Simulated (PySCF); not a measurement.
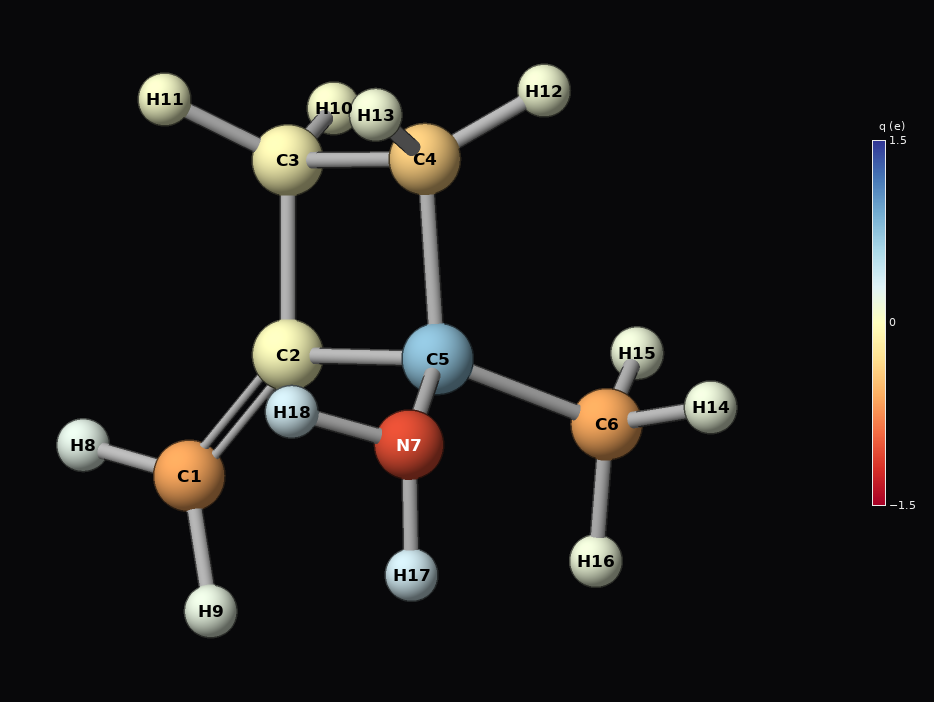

Atoms are coloured by their ESP-fitted charges. The computed structure is the end point of a GFN2-xTB optimisation. No frequency run is at hand to confirm it as a minimum. Level of theory: PBE0/pcSseg-1, gas phase (PySCF 2.14.0).

List the ESP-fitted charges.

```
atom  value (e)
  C1      −0.62
  C2      −0.01
  C3      −0.05
  C4      −0.39
  C5       0.73
  C6      −0.60
  N7      −1.03
  H8       0.23
  H9       0.20
 H10       0.06
 H11       0.06
 H12       0.11
 H13       0.13
 H14       0.16
 H15       0.15
 H16       0.14
 H17       0.37
 H18       0.37
```

Run time: the PBE0/pcSseg-1 NMR shielding run behind this (18 atoms in its input) took 39 s on one thread (processor not recorded).
